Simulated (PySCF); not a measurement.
**What a change does: excited-state calculation on SiH$_{4}$**

System: SiH$_{4}$, SMILES [SiH4].
Method of run 1: TDDFT PBE0/6-31G*, vertical, gas phase, core orbitals frozen in the response (PySCF 2.14.0).

The geometry comes from this level: PBE0-D3(BJ)/def2-SVP. Text and figures count atoms from 1; the logs count them from 0 in places.

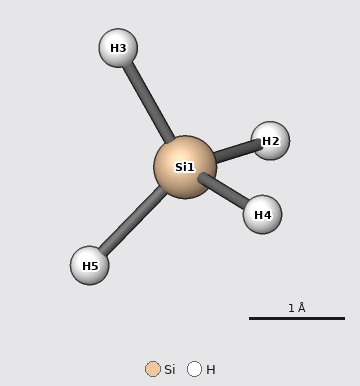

Fig. 1: The structure (ball-and-stick view, seen at a tilt; atoms are numbered from 1 in the order of the input). Bond lengths as drawn: H–Si 1.49 Å.

The input, run 1:
```
{"job": {"kind": "uv", "xc": "PBE0", "basis": "6-31G*"}, "charge": 0, "multiplicity": 1}
Si     0.018604    -0.020708    -0.019400
H     -0.175386     1.206957    -0.846261
H     -0.729147     0.120879     1.264884
H      1.472272    -0.202666     0.267685
H     -0.494253    -1.209232    -0.763398
```

The first line tells a small driver script what to run in PySCF; the rest is the geometry in Å.

Launched with:
```bash
OMP_NUM_THREADS=1 python <driver script> task.json out
```

Hardware: 1 CPU thread, shared host.

Output (run 1):
```
coarse grid: 4104 points
cycle   1  E = -291.7392898080  dE = -2.939e-01  |g| = 5.621e-02  |ddm| = 1.564e+00
cycle   2  E = -291.7402837400  dE = -9.939e-04  |g| = 7.441e-03  |ddm| = 8.921e-02
cycle   3  E = -291.7403073438  dE = -2.360e-05  |g| = 3.898e-03  |ddm| = 1.985e-02
cycle   4  E = -291.7403127746  dE = -5.431e-06  |g| = 2.922e-04  |ddm| = 6.051e-03
final grid: 33416 points
cycle   5  E = -291.7245957544  dE = -1.051e-06  |g| = 1.520e-04  |ddm| = 2.069e-03
cycle   6  E = -291.7245957625  dE = -8.109e-09  |g| = 1.749e-05  |ddm| = 1.761e-04
cycle   7  E = -291.7245957627  dE = -1.402e-10  |g| = 6.760e-06  |ddm| = 3.591e-05
converged SCF energy = -291.7245957627

Static polarisability (au): isotropic 22.757, principal 22.746 22.758 22.768

Singlet excitations
state   eV       nm        f      main configurations
  1   9.6565    128.4   0.00000   H->L+1 0.49, H-1->L 0.49
  2   9.6585    128.4   0.00000   H-2->L 0.49, H->L+2 0.49
  3   9.6620    128.3   0.00000   H-2->L+1 0.49, H-1->L+2 0.49
  4   9.8885    125.4   0.00000   H-1->L 0.29, H->L+1 0.28, H->L 0.27
  5   9.8937    125.3   0.00000   H-2->L+2 0.58, H-1->L+1 0.23, H->L 0.08
  6  10.3014    120.4   0.00000   H-2->L+2 0.34, H->L 0.32, H-1->L+1 0.32
  7  10.9626    113.1   0.25000   H->L+2 0.17, H-2->L 0.15, H-1->L 0.14
  8  10.9628    113.1   0.25004   H->L+2 0.23, H-2->L 0.23, H->L 0.15
  9  10.9682    113.0   0.24980   H-1->L+2 0.38, H-2->L+1 0.37, H-1->L+3 0.13
 10  12.4410     99.7   0.85682   H->L+3 0.80

Triplet excitations (Tamm-Dancoff, eV): 8.6201 8.8536 8.8559 8.8584
```

Run 2 used a changed input.

The two runs side by side:

| quantity | run 1 | run 2 |
| --- | --- | --- |
| outcome | converged | converged |
| total energy (hartree) | −291.724596 | −291.756106 |
| HOMO (eV) | −9.82 | −9.84 |
| LUMO (eV) | 1.56 | 0.38 |
| dipole moment (D) | 0.00 | 0.00 |
| lowest excitation (eV) | 9.66 | 9.01 |
| SCF iterations | 7 | 8 |
| strongest computed line (eV) | 12.44 | 9.87 |
| basis functions | 26 | 79 |
| wall time (shared host) | 0.53 s | 1.4 s |

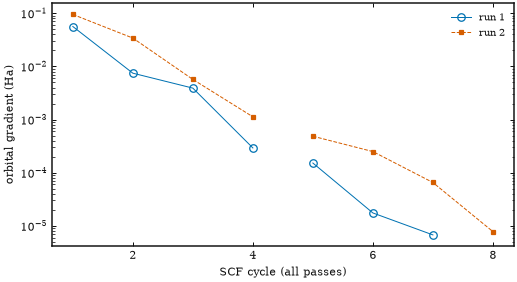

Fig. 2: Convergence of the two runs: orbital gradient against the SCF cycle. A break in a curve parts two SCF passes (coarse and final grid). Run 1 takes 7 cycles in all, and run 2 takes 8.

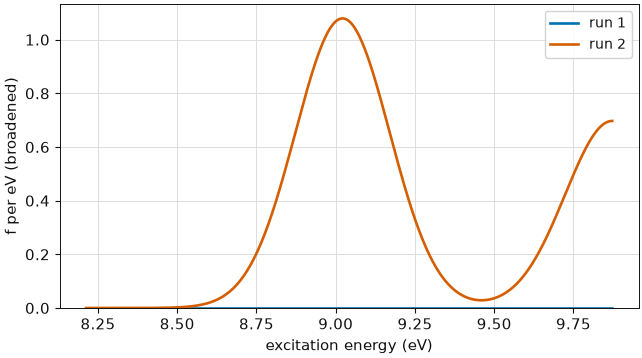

Fig. 3: Absorption of the two runs from their computed states, each broadened by a Gaussian of 0.35 eV full width; the range ends where the shorter list of states ends.

Which change of the input explains these differences?

The change (lines with − go, lines with + come):
```diff
-"basis": "6-31G*"
+"basis": "def2-TZVPD"
```

The total energy of run 2 is 19.8 kcal/mol lower, which measures the change of settings and not a stability. The LUMO goes from 1.56 to 0.38 eV. The lowest excitation goes from 9.66 to 9.01 eV. The strongest computed line goes from 12.44 to 9.87 eV (the strongest in each run, whichever transition that is). Diffuse functions give room to the loosely bound empty orbitals, which lowers the LUMO. The SCF takes 8 iterations against 7. The basis functions go from 26 to 79.

Output (run 2):
```
coarse grid: 4104 points
cycle   1  E = -291.7551744941  dE = -2.956e-01  |g| = 9.482e-02  |ddm| = 1.332e+00
cycle   2  E = -291.7566301993  dE = -1.456e-03  |g| = 3.407e-02  |ddm| = 1.414e-01
cycle   3  E = -291.7567117022  dE = -8.150e-05  |g| = 5.680e-03  |ddm| = 2.142e-02
cycle   4  E = -291.7567163868  dE = -4.685e-06  |g| = 1.126e-03  |ddm| = 1.066e-02
final grid: 33416 points
cycle   5  E = -291.7561058032  dE = -3.009e-06  |g| = 4.852e-04  |ddm| = 6.726e-03
cycle   6  E = -291.7561058589  dE = -5.566e-08  |g| = 2.497e-04  |ddm| = 1.401e-03
cycle   7  E = -291.7561058810  dE = -2.211e-08  |g| = 6.540e-05  |ddm| = 3.856e-04
cycle   8  E = -291.7561058815  dE = -4.907e-10  |g| = 7.800e-06  |ddm| = 7.923e-05
converged SCF energy = -291.7561058815

Static polarisability (au): isotropic 32.218, principal 32.212 32.217 32.224

Singlet excitations
state   eV       nm        f      main configurations
  1   9.0123    137.6   0.00002   H->L+2 0.49, H-1->L+1 0.48
  2   9.0139    137.5   0.00066   H->L+3 0.50, H-2->L+1 0.48
  3   9.0168    137.5   0.00038   H-2->L+2 0.49, H-1->L+3 0.48
  4   9.0190    137.5   0.13332   H->L 0.97
  5   9.0223    137.4   0.13388   H-1->L 0.97
  6   9.0233    137.4   0.13389   H-2->L 0.98
  7   9.2196    134.5   0.00000   H-1->L+1 0.28, H->L+1 0.28, H->L+2 0.27
  8   9.2240    134.4   0.00000   H-2->L+3 0.57, H-1->L+2 0.23, H->L+1 0.08
  9   9.5472    129.9   0.00001   H-2->L+3 0.33, H->L+1 0.32, H-1->L+2 0.32
 10   9.8723    125.6   0.25972   H-1->L+2 0.24, H->L+1 0.24, H->L+2 0.15

Triplet excitations (Tamm-Dancoff, eV): 8.2070 8.2080 8.2092 8.2374
```

Hardware for the timed runs behind this: one thread of Arm Neoverse V1. The machines were shared with other jobs.
